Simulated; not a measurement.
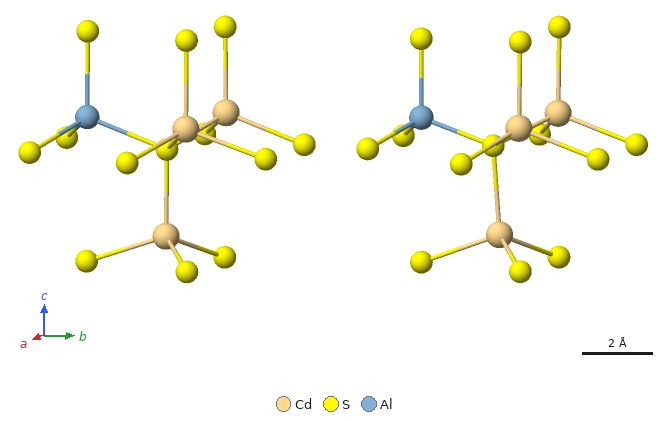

Two geometries of a defect cell of composition Cd47S48Al (cell charge −1), drawn at one scale. One is the start of a relaxation, the other its converged end. Style: ball-and-stick. Shown: the atoms within 4.2 Å of the atom that moves most (axes of the cell of the calculation (origin shifted)), slightly off an axis.

All numbers below come from DFT, PBEsol, PAW, plane waves. (plane-wave cutoff 420 eV; k-point mesh 1 × 1 × 1; mesh shifted by (0.25, 0.25, 0.25); no spin polarisation; atoms relaxed in a fixed cell; force threshold 0.03 eV/Å; at most 80 steps)

### Which of the two is the end point?

The right one is the relaxed one. Over 4 geometry steps the energy falls by 1.200 eV per cell of the calculation. Largest force component: 1.3 eV/Å at the start, 0.017 eV/Å at the end. The atom that moves furthest is an S atom (0.26 Å along [0 −2 1]). Largest moves by element: S 0.26 Å, Cd 0.09 Å, Al 0.04 Å. The cell doesn't change. Some distances before and after: Al–S 2.581 → 2.297 Å, Al–S 2.552 → 2.294 Å, Al–S 2.496 → 2.299 Å, Cd–S 2.600 → 2.513 Å. Bond angles that change, for instance: Cd–S–Cd 110.4° → 104.8°, Cd–S–Cd 110.6° → 105.0°, Cd–S–Al 108.1° → 113.5°.

Limits of the set-up: the cell is charged, on a uniform background, and energies carry no finite-size correction.

Run time: the PBEsol relaxation behind this (96 atoms in its input) took 13 s (wall time) on one NVIDIA GB300 GPU, with 8 threads of Arm Neoverse V2. The command was `dft run in.yaml --threads 8 --pin off --max-ram 118750MiB --runs-dir r --events-out ev --progress --plain --backend cuda --devices 0,`. The host was shared, so the time is rough. The program was a development build.
